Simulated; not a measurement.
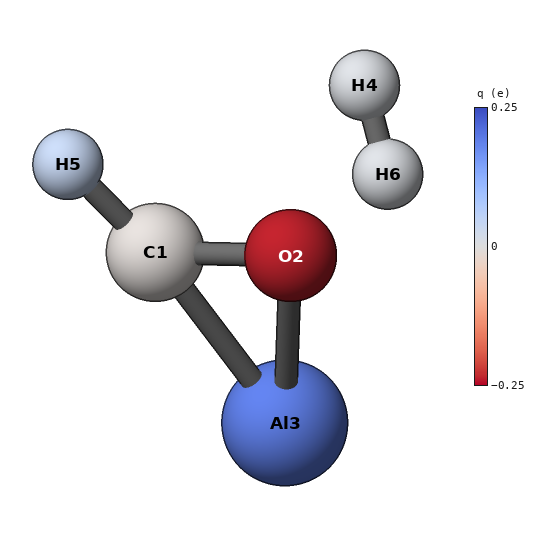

Atoms are coloured by their Mulliken charges. The geometry was computed by an optimisation with PBE-D4/def2-SVP. No frequency run is at hand to confirm it as a minimum. Method: RKS PBE-D4/def2-SVP.

List the Mulliken charges.

```csv
atom,value (e)
C1,−0.01
O2,−0.23
Al3,0.19
H4,0.01
H5,0.04
H6,0.01
```

Mulliken values depend strongly on the basis set and can even reverse the polarity of a bond.

Cost: the run behind this (6 atoms in its input) needed 17 s on 2 threads of Intel Xeon Platinum 8488C. The host was shared, so the time is rough. The program was a development build.
